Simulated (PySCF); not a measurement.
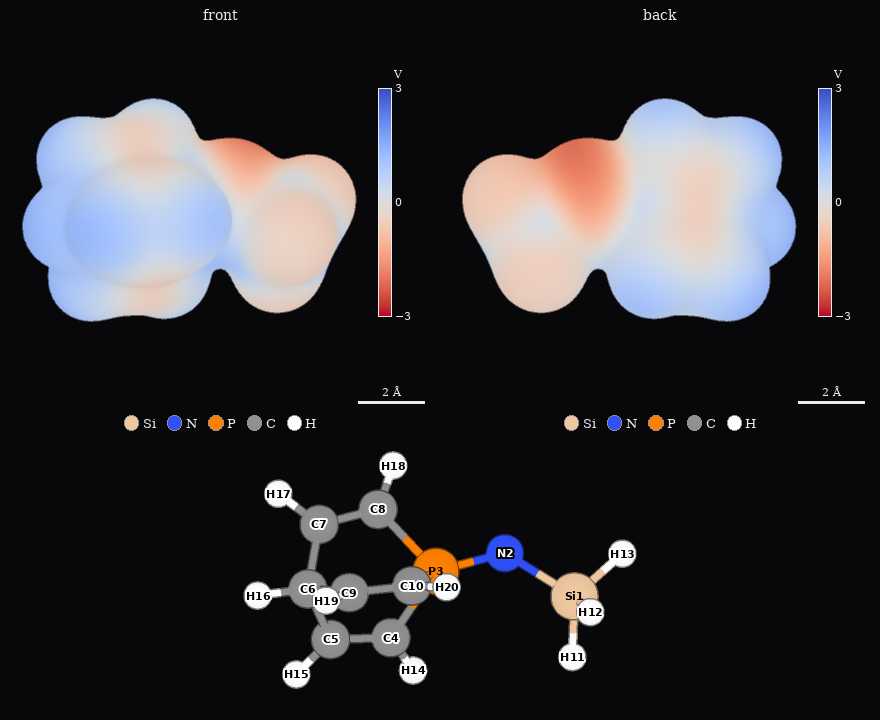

C$_{7}$H$_{10}$NPSi (SMILES [SiH3]N=P12C=CC(C=C1)C=C2). The molecular electrostatic potential painted on the density surface at 0.002 e/bohr³, seen from the front and from behind; the colour scale runs from red (negative) to blue (positive). The bare structure is drawn below in the same view.

Geometry: GFN2-xTB.

All numbers below come from PBE0/pcSseg-1, SCF density, gas phase, non-relativistic in PySCF 2.14.0.

The calculation's input:

```
{"job": {"kind": "nmr", "xc": "PBE0", "basis": "pcSseg-1"}, "charge": 0, "multiplicity": 1}
Si     3.492135     0.094231    -0.046101
N      1.990788     0.938751    -0.022349
P      0.539930     0.380600    -0.005915
C     -0.184600    -0.614260    -1.356022
C     -1.480268    -0.840719    -1.207031
C     -2.159984    -0.292107     0.027511
C     -1.960024     1.210032     0.031116
C     -0.722104     1.677232     0.016204
C     -1.447588    -0.850546     1.238937
C     -0.148306    -0.625475     1.354774
H      3.646167    -0.759227    -1.234019
H      3.674747    -0.774007     1.126981
H      4.478440     1.170772    -0.051927
H      0.417393    -0.942482    -2.188302
H     -2.087337    -1.390270    -1.910280
H     -3.219996    -0.547447     0.040432
H     -2.844288     1.828083     0.045038
H     -0.430098     2.714168     0.016697
H     -2.035766    -1.406366     1.953163
H      0.475612    -0.960284     2.168059
```

Command:

```sh
OMP_NUM_THREADS=1 python probes_run.py task.json out
```

Q: Which sites attract a positive test charge, and which a negative one?

A: A positive charge is drawn to the negative regions and a negative charge to the positive ones. The most negative region (about −2.0 V) lies over N2, the most positive (about +1.3 V) over H16. N2 is a likely acceptor of a hydrogen bond.

Q: How polar is the molecule by this calculation?

A: Its dipole moment is 5.09 D.

Time and hardware: the PBE0/pcSseg-1 NMR shielding run behind this (20 atoms in its input) needed 37 s on one thread of AMD EPYC 9B45, with a peak memory of 1.1 GiB. The host was shared with other jobs.
